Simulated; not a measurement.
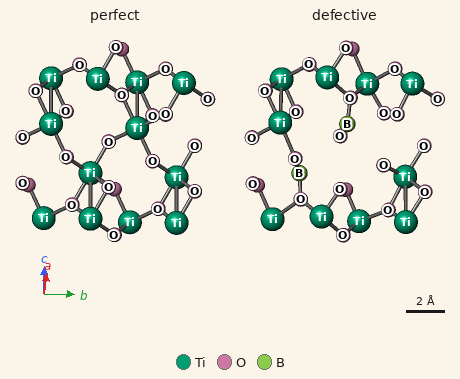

Left: perfect TiO2. Right: the same region with a pair of point defects, after relaxing the atoms in a supercell of 72 sites. Style: ball-and-stick. Shown: the atoms within 5.8 Å of one point, in a slice 3.4 Å thick across the line of sight, from a free direction.

Level of theory: DFT, PBEsol, PAW, plane waves. (plane-wave cutoff 420 eV; k-point mesh 1 × 1 × 1; mesh shifted by (0.25, 0.25, 0.25); collinear spin) Fermi-Dirac smearing of 0.01 eV. The axes drawn are those of the host's conventional cell.

### What kind of defect was made?

Two titanium atoms are replaced by boron, the two sites 3.6 Å apart.

The charge state of the cell is 0.

### How does the lattice respond?

One site: in the host the Ti atom has 6 O at 1.94 to 1.98 Å; the B atom ends with 3 O at 1.37 to 1.41 Å. The other site: in the host the Ti atom has 6 O at 1.94 to 1.98 Å; the B atom ends with 3 O at 1.39 to 1.40 Å. Of the host's atoms, an oxygen atom moves furthest from its site, by 0.32 Å. The B atom itself moves 1.08 Å from where it was put. The B atom itself moves 1.11 Å from where it was put. The cell ends without a net magnetic moment.

The PBEsol relaxation behind this (72 atoms in its input) took 30 s on one NVIDIA GB300 GPU, with 8 threads of Arm Neoverse V2. Launch command: `dft run in.yaml --threads 8 --pin off --max-ram 118750MiB --runs-dir r --events-out ev --progress --plain --backend cuda --devices 0,`. The machine was shared, and the program was a development build.
